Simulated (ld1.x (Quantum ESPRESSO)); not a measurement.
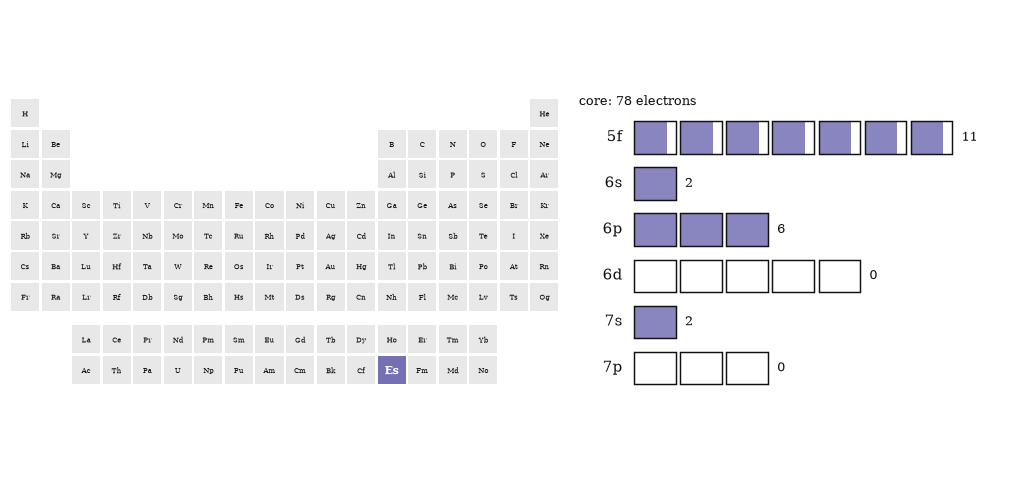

Left, the place of einsteinium in the periodic table; right, the valence shells of the reference configuration: a box for each of the 2l + 1 orbitals, shaded by the share of the shell that is filled, with the electron count at the right.

Es: pseudopotential generation (part 1 of 2)

Einsteinium (Es, Z = 99), core [Xe] 4f14 5d10, reference valence 5f11 6s2 6p6 6d0 7s2 7p0, valence charge 21. Computed at this level: PAW potential, PBE, scalar-relativistic, made with ld1.x (Quantum ESPRESSO) 7.5.

**Input file**
```
 &input
   title='Es', zed=99., rel=1, dft='PBE', iswitch=3,
   config='[Rn] 5f11 6d0 7s2 7p0',
   nld=4, rlderiv=3.80, eminld=-6.0, emaxld=5.0, deld=0.02
 /
 &inputp
   pseudotype=3, lpaw=.true., tm=.true., lloc=-1, rcloc=1.15,
   nlcc=.true., new_core_ps=.true.,
   which_augfun='BESSEL', rmatch_augfun=1.15,
   file_pseudopw='Es.UPF', file_wfcaegen='ae.wfc', file_wfcncgen='nc.wfc', file_beta='beta', file_chi='chi', file_wfcusgen='us.wfc'
 /
8
6S  1  0   2.00   0.00  1.80  2.20  0.0
7S  2  0   2.00   0.00  1.80  2.20  0.0
6P  2  1   6.00   0.00  2.65  3.50  0.0
7P  3  1   0.00   0.00  2.65  3.50  0.0
6D  3  2   0.00   0.00  2.90  3.25  0.0
6D  3  2   0.00   2.00  2.90  3.25  0.0
5F  4  3  11.00   0.00  1.25  1.50  0.0
5F  4  3   0.00   4.80  1.25  1.50  0.0
 &test
   configts(1)='5f11 6s2 6p6 6d0 7s2 7p0'
 /
```

**Input of the test run**
```
 &input
   title='Es', zed=99., rel=1, dft='PBE', iswitch=2,
   config='[Rn] 5f11 6d0 7s2 7p0'
 /
 &test
   file_pseudo='Es.UPF', nconf=8,
   configts(1)='5f11 6s2 6p6 6d0 7s2 7p0',
   configts(2)='5f11 6s2 6p6 6d0 7s1 7p0',
   configts(3)='5f11 6s2 6p6 6d0 7s0 7p0',
   configts(4)='5f10 6s2 6p6 6d0 7s0 7p0',
   configts(5)='5f11 6s2 6p6 6d1 7s0 7p0',
   configts(6)='5f11 6s2 6p6 6d0 7s1 7p1',
   configts(7)='5f11 6s2 6p6 6d0 7s0 7p1',
   configts(8)='5f10 6s2 6p6 6d1 7s2 7p0'
 /
```

Hardware: 1 CPU thread, shared host.

Command:
```bash
ld1.x < Es.in > Es.out
```

**Log**
```
     Program LD1 v.7.5
     --------------------------- All-electron run ----------------------------

     Es
     scalar relativistic calculation

     atomic number is 99.00
     dft =PBE   lsd =0 sic =0 latt =0  beta=0.20 tr2=1.0E-14
     Exchange-correlation= PBE
                           (   1   4   3   4   0   0   0)
     mesh =1297 r(mesh) =  99.97100 a.u. xmin = -7.00 dx = 0.01250
     1 Ry =  13.60569312 eV, c = 137.03599908

     n l     nl                  e(Ry)          e(Ha)          e(eV)
     1 0     1S 1( 2.00)    -10243.9417     -5121.9708   -139375.9267
     2 0     2S 1( 2.00)     -1971.1816      -985.5908    -26819.2914
     2 1     2P 1( 6.00)     -1587.6325      -793.8162    -21600.8400
     3 0     3S 1( 2.00)      -509.0104      -254.5052     -6925.4399
     3 1     3P 1( 6.00)      -404.4686      -202.2343     -5503.0753
     4 0     4S 1( 2.00)      -135.0118       -67.5059     -1836.9285
     4 1     4P 1( 6.00)      -101.0202       -50.5101     -1374.4492
     3 2     3D 1(10.00)      -324.7246      -162.3623     -4418.1031
     5 0     5S 1( 2.00)       -30.8437       -15.4219      -419.6504
     5 1     5P 1( 6.00)       -19.9996        -9.9998      -272.1089
     4 2     4D 1(10.00)       -70.6453       -35.3227      -961.1785
     6 0     6S 1( 2.00)        -4.2750        -2.1375       -58.1641
     5 2     5D 1(10.00)        -9.6629        -4.8315      -131.4707
     4 3     4F 1(14.00)       -39.7302       -19.8651      -540.5564
     6 1     6P 1( 6.00)        -1.8027        -0.9013       -24.5268
     5 3     5F 1(11.00)        -0.3329        -0.1664        -4.5288
     6 2     6D 1( 0.00)        -0.0460        -0.0230        -0.6255
     7 0     7S 1( 2.00)        -0.2946        -0.1473        -4.0081
     7 1     7P 1( 0.00)        -0.0625        -0.0313        -0.8505

     final scf error:  9.6E-17 reached in  34 iterations

     Etot =  -67662.049794 Ry,  -33831.024897 Ha, -920589.085576 eV

     Ekin =   82665.426439 Ry,   41332.713219 Ha, 1124720.424006 eV
     Encl = -174153.925354 Ry,  -87076.962677 Ha,-2369484.864536 eV
     Eh   =   24907.529813 Ry,   12453.764907 Ha,  338884.207089 eV
     Exc  =   -1081.080692 Ry,    -540.540346 Ha,  -14708.852134 eV

     normalization and overlap integrals

     s(1S/1S) =  1.000000  <r> =   0.0122  <r2> =    0.0002  r(max) =   0.0070
     s(2S/2S) =  1.000000  <r> =   0.0510  <r2> =    0.0031  r(max) =   0.0431
     s(2P/2P) =  1.000000  <r> =   0.0487  <r2> =    0.0029  r(max) =   0.0375
     s(3S/3S) =  1.000000  <r> =   0.1320  <r2> =    0.0200  r(max) =   0.1215
     s(3P/3P) =  1.000000  <r> =   0.1382  <r2> =    0.0222  r(max) =   0.1262
     s(4S/4S) =  1.000000  <r> =   0.2837  <r2> =    0.0908  r(max) =   0.2705
     s(4P/4P) =  1.000000  <r> =   0.3093  <r2> =    0.1086  r(max) =   0.2952
     s(3D/3D) =  1.000000  <r> =   0.1262  <r2> =    0.0186  r(max) =   0.1046
     s(5S/5S) =  1.000000  <r> =   0.5772  <r2> =    0.3723  r(max) =   0.5515
     s(5P/5P) =  1.000000  <r> =   0.6550  <r2> =    0.4814  r(max) =   0.6172
     s(4D/4D) =  1.000000  <r> =   0.3197  <r2> =    0.1175  r(max) =   0.2952
     s(6S/6S) =  1.000000  <r> =   1.2754  <r2> =    1.8199  r(max) =   1.1675
     s(5D/5D) =  1.000000  <r> =   0.7579  <r2> =    0.6523  r(max) =   0.6907
     s(4F/4F) =  1.000000  <r> =   0.3100  <r2> =    0.1117  r(max) =   0.2541
     s(6P/6P) =  1.000000  <r> =   1.6346  <r2> =    3.0247  r(max) =   1.4260
     s(5F/5F) =  1.000000  <r> =   1.1614  <r2> =    1.7071  r(max) =   0.8436
     s(6D/6D) =  1.000000  <r> =   4.1353  <r2> =   22.4206  r(max) =   2.4409
     s(7S/7S) =  1.000000  <r> =   3.8941  <r2> =   17.3128  r(max) =   3.2540
     s(7P/7P) =  1.000000  <r> =   6.4062  <r2> =   47.7518  r(max) =   5.1033

     ------------------------ End of All-electron run ------------------------

     --------------------- Generating PAW atomic setup --------------------

      Generating local potential from pseudized AE potential:
      Matching radius rcloc =   1.1500

      Local pseudo, rcloc= 1.139 Estimated cut-off energy=    19.47 Ry

      Computing core charge for nlcc:

       r > 0.83 : true rho core
      Core charge pseudized with two Bessel functions
      Integrated core pseudo-charge :  31.22
      Wfc-us  6S rcutus= 2.181  Estimated cut-off energy=    11.91 Ry
      Wfc-us  7S rcutus= 2.181  Estimated cut-off energy=    23.98 Ry
      Wfc-us  6P rcutus= 3.507  Estimated cut-off energy=     7.31 Ry
      Wfc-us  7P rcutus= 3.507  Estimated cut-off energy=    13.64 Ry
      Wfc-us  6D rcutus= 3.254  Estimated cut-off energy=    10.62 Ry
      Wfc-us  6D rcutus= 3.254  Estimated cut-off energy=     9.61 Ry
      Wfc-us  5F rcutus= 1.499  Estimated cut-off energy=    70.71 Ry
      Wfc-us  5F rcutus= 1.499  Estimated cut-off energy=   122.01 Ry

     Required augmentation: BESSEL   radius:    1.150000
     Suggested rho cutoff for augmentation: 116.29 Ry

     Estimated PAW energy =-1325.669957 Ryd

     The PAW screened D coefficients
    21.34508    12.85079     0.00000     0.00000     0.00000     0.00000
     0.00000     0.00000
    12.85079     7.39971     0.00000     0.00000     0.00000     0.00000
     0.00000     0.00000
     0.00000     0.00000    -0.93950     1.47965     0.00000     0.00000
     0.00000     0.00000
     0.00000     0.00000     1.47965     2.82555     0.00000     0.00000
     0.00000     0.00000
     0.00000     0.00000     0.00000     0.00000     0.09992     0.12188
     0.00000     0.00000
     0.00000     0.00000     0.00000     0.00000     0.12188     0.36295
     0.00000     0.00000
     0.00000     0.00000     0.00000     0.00000     0.00000     0.00000
    -1.03666     0.12312
     0.00000     0.00000     0.00000     0.00000     0.00000     0.00000
     0.12312    -5.65820

     The PAW descreened D coefficients (US)
     2.64694    -2.64804     0.00000     0.00000     0.00000     0.00000
     0.00000     0.00000
    -2.64804    -1.97717     0.00000     0.00000     0.00000     0.00000
     0.00000     0.00000
     0.00000     0.00000    33.34026    -9.15904     0.00000     0.00000
     0.00000     0.00000
     0.00000     0.00000    -9.15904   -17.99303     0.00000     0.00000
     0.00000     0.00000
     0.00000     0.00000     0.00000     0.00000     3.00889     5.96965
     0.00000     0.00000
     0.00000     0.00000     0.00000     0.00000     5.96965     7.08476
     0.00000     0.00000
     0.00000     0.00000     0.00000     0.00000     0.00000     0.00000
    14.93071    -1.40386
     0.00000     0.00000     0.00000     0.00000     0.00000     0.00000
    -1.40386   -25.86010

     ------------------- End of pseudopotential generation -------------------

     --------------------------- All-electron run ----------------------------

     Es
     scalar relativistic calculation

     atomic number is 99.00
     dft = SLA  PW   PBX  PBC   lsd =0 sic =0 latt =0  beta=0.20 tr2=1.0E-14
     Exchange-correlation=  SLA  PW   PBX  PBC
                           (   1   4   3   4   0   0   0)
     mesh =1297 r(mesh) =  99.97100 a.u. xmin = -7.00 dx = 0.01250
     1 Ry =  13.60569312 eV, c = 137.03599908

     n l     nl                  e(Ry)          e(Ha)          e(eV)
     1 0     1S 1( 2.00)    -10243.9417     -5121.9708   -139375.9267
     2 0     2S 1( 2.00)     -1971.1816      -985.5908    -26819.2914
     2 1     2P 1( 6.00)     -1587.6325      -793.8162    -21600.8400
     3 0     3S 1( 2.00)      -509.0104      -254.5052     -6925.4399
     3 1     3P 1( 6.00)      -404.4686      -202.2343     -5503.0753
     4 0     4S 1( 2.00)      -135.0118       -67.5059     -1836.9285
     4 1     4P 1( 6.00)      -101.0202       -50.5101     -1374.4492
     3 2     3D 1(10.00)      -324.7246      -162.3623     -4418.1031
     5 0     5S 1( 2.00)       -30.8437       -15.4219      -419.6504
     5 1     5P 1( 6.00)       -19.9996        -9.9998      -272.1089
     4 2     4D 1(10.00)       -70.6453       -35.3227      -961.1785
     6 0     6S 1( 2.00)        -4.2750        -2.1375       -58.1641
     5 2     5D 1(10.00)        -9.6629        -4.8315      -131.4707
     4 3     4F 1(14.00)       -39.7302       -19.8651      -540.5564
     6 1     6P 1( 6.00)        -1.8027        -0.9013       -24.5268
     5 3     5F 1(11.00)        -0.3329        -0.1664        -4.5288
     6 2     6D 1( 0.00)        -0.0460        -0.0230        -0.6255
     7 0     7S 1( 2.00)        -0.2946        -0.1473        -4.0081
     7 1     7P 1( 0.00)        -0.0625        -0.0313        -0.8505

     final scf error:  9.6E-17 reached in  34 iterations

     Etot =  -67662.049794 Ry,  -33831.024897 Ha, -920589.085576 eV

     Ekin =   82665.426439 Ry,   41332.713219 Ha, 1124720.424006 eV
     Encl = -174153.925354 Ry,  -87076.962677 Ha,-2369484.864536 eV
     Eh   =   24907.529813 Ry,   12453.764907 Ha,  338884.207089 eV
     Exc  =   -1081.080692 Ry,    -540.540346 Ha,  -14708.852134 eV

     normalization and overlap integrals

     s(1S/1S) =  1.000000  <r> =   0.0122  <r2> =    0.0002  r(max) =   0.0070
     s(2S/2S) =  1.000000  <r> =   0.0510  <r2> =    0.0031  r(max) =   0.0431
     s(2P/2P) =  1.000000  <r> =   0.0487  <r2> =    0.0029  r(max) =   0.0375
     s(3S/3S) =  1.000000  <r> =   0.1320  <r2> =    0.0200  r(max) =   0.1215
     s(3P/3P) =  1.000000  <r> =   0.1382  <r2> =    0.0222  r(max) =   0.1262
     s(4S/4S) =  1.000000  <r> =   0.2837  <r2> =    0.0908  r(max) =   0.2705
     s(4P/4P) =  1.000000  <r> =   0.3093  <r2> =    0.1086  r(max) =   0.2952
     s(3D/3D) =  1.000000  <r> =   0.1262  <r2> =    0.0186  r(max) =   0.1046
     s(5S/5S) =  1.000000  <r> =   0.5772  <r2> =    0.3723  r(max) =   0.5515
     s(5P/5P) =  1.000000  <r> =   0.6550  <r2> =    0.4814  r(max) =   0.6172
     s(4D/4D) =  1.000000  <r> =   0.3197  <r2> =    0.1175  r(max) =   0.2952
     s(6S/6S) =  1.000000  <r> =   1.2754  <r2> =    1.8199  r(max) =   1.1675
     s(5D/5D) =  1.000000  <r> =   0.7579  <r2> =    0.6523  r(max) =   0.6907
     s(4F/4F) =  1.000000  <r> =   0.3100  <r2> =    0.1117  r(max) =   0.2541
     s(6P/6P) =  1.000000  <r> =   1.6346  <r2> =    3.0247  r(max) =   1.4260
     s(5F/5F) =  1.000000  <r> =   1.1614  <r2> =    1.7071  r(max) =   0.8436
     s(6D/6D) =  1.000000  <r> =   4.1353  <r2> =   22.4206  r(max) =   2.4409
     s(7S/7S) =  1.000000  <r> =   3.8941  <r2> =   17.3128  r(max) =   3.2540
     s(7P/7P) =  1.000000  <r> =   6.4062  <r2> =   47.7518  r(max) =   5.1033

     ------------------------ End of All-electron run ------------------------

     Computing logarithmic derivative in   3.80437
     Computing logarithmic derivative in   3.80437
     Computing the partial wave expansion
     R is outside the sphere for l=    0 j= 0.00
     R is outside the sphere for l=    0 j= 0.00
     R is outside the sphere for l=    1 j= 0.00
     R is outside the sphere for l=    1 j= 0.00
     R is outside the sphere for l=    2 j= 0.00
     R is outside the sphere for l=    2 j= 0.00
     R is outside the sphere for l=    3 j= 0.00
     R is outside the sphere for l=    3 j= 0.00

     ---------------------- Testing the pseudopotential ----------------------

     Es
     scalar relativistic calculation

     atomic number is 99.00   valence charge is 21.00
     dft = SLA  PW   PBX  PBC   lsd =0 sic =0 latt =0  beta=0.20 tr2=1.0E-14
     mesh =1297 r(mesh) =  99.97100 xmin = -7.00 dx = 0.01250

     n l     nl             e AE (Ry)        e PS (Ry)    De AE-PS (Ry)
     4 3     5F   1(11.00)       -0.33286       -0.33284       -0.00003
     1 0     6S   1( 2.00)       -4.27498       -4.27498       -0.00000
     2 1     6P   1( 6.00)       -1.80269       -1.80270        0.00001
     3 2     6D   1( 0.00)       -0.04597       -0.04597        0.00000
     2 0     7S   1( 2.00)       -0.29459       -0.29459       -0.00000
     3 1     7P   1( 0.00)       -0.06251       -0.06251       -0.00001

     eps = 2.1E-15  iter = 15

     Etot =  -67662.049794 Ry,  -33831.024897 Ha, -920589.085576 eV
     Etotps = -1325.669964 Ry,    -662.834982 Ha,  -18036.658711 eV

     Ekin =     576.622027 Ry,     288.311013 Ha,    7845.342345 eV
     Encl =   -1092.813735 Ry,    -546.406868 Ha,  -14868.488321 eV
     Ehrt =     271.602691 Ry,     135.801345 Ha,    3695.342861 eV
     Ecxc =   -1081.080946 Ry,    -540.540473 Ha,  -14708.855597 eV
     (Ecc =    -111.717998 Ry,     -55.858999 Ha,   -1520.000796 eV)

     ---------------------- End of pseudopotential test ----------------------
```

**Output of the test run (extracts)**
```
     ---------------------- Testing the pseudopotential ----------------------

     Es
     scalar relativistic calculation

     atomic number is 99.00   valence charge is 21.00
     dft =SLA  PW   PBX  PBC   lsd =0 sic =0 latt =0  beta=0.20 tr2=1.0E-14
     mesh =1297 r(mesh) =  99.97100 xmin = -7.00 dx = 0.01250

     n l     nl             e AE (Ry)        e PS (Ry)    De AE-PS (Ry)
     4 3     5F   1(11.00)       -0.33286       -0.33284       -0.00003
     1 0     6S   1( 2.00)       -4.27498       -4.27498       -0.00000
     2 1     6P   1( 6.00)       -1.80269       -1.80270        0.00001
     3 2     6D   1( 0.00)       -0.04597       -0.04597        0.00000
     2 0     7S   1( 2.00)       -0.29459       -0.29459       -0.00000
     3 1     7P   1( 0.00)       -0.06251       -0.06251       -0.00001

     eps = 2.1E-15  iter = 15

     Etot =  -67662.049794 Ry,  -33831.024897 Ha, -920589.085576 eV
     Etotps = -1325.669964 Ry,    -662.834982 Ha,  -18036.658713 eV

     Ekin =     576.622026 Ry,     288.311013 Ha,    7845.342337 eV
     Encl =   -1092.813735 Ry,    -546.406867 Ha,  -14868.488315 eV
     Ehrt =     271.602691 Ry,     135.801345 Ha,    3695.342862 eV
     Ecxc =   -1081.080946 Ry,    -540.540473 Ha,  -14708.855597 eV
     (Ecc =    -111.717998 Ry,     -55.858999 Ha,   -1520.000796 eV)

     ---------------------- End of pseudopotential test ----------------------
```

(Continued in part 2.) Outcome of the run: generated, but the overlap operator is not positive, so unusable.

The calculation behind this took 2.1 s (wall time) on one thread (processor not recorded).
